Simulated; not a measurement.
# Into the barrier: Pd/LiF/Fe

The density of states of Pd/LiF/Fe, layer by layer along the current (PBE). Dotted lines bound the barrier, the dashed one is the Fermi level; the scale's end colour stands for higher values too. The parts are Pd fcc (001), LiF rock salt (001) and Fe bcc (001). To fit on one net, parts of the stack are strained in the plane by up to 3.2 %. The stack stands between vacuum, so its outermost layers are free surfaces.

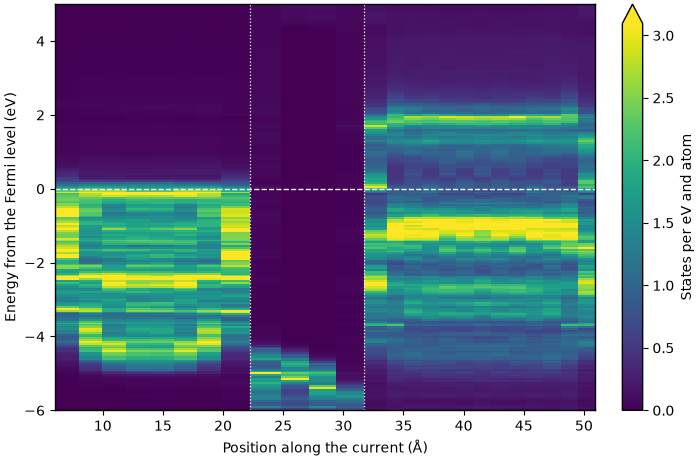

Within 0.15 eV of the Fermi level the layers inside the left electrode have about 2.2 states per eV and atom and those inside the right one about 0.87; the barrier's first layer has 0.056 (F/Li), its last one 0.021 (F/Li), and those between them 0.00067 to 0.0030. States of a metal reach a little way into an insulator beside it; here few of them are left in the middle. In its middle layer next to nothing lies between −4.5 and 4.5 eV, so holes face a barrier of roughly 4.5 eV and electrons one of 4.5 eV. PBE makes the gap too small as a rule, and with it the barriers.

Values given without a source come from calculations.

The run (SCF, transmission and DOS, PBE, spin-polarised, Li4Fe13Pd8F4, 29 atoms, k-mesh 10×10×1, cutoff 420 eV) took 9.4 min on 4 threads of Arm Neoverse V2, shared host.
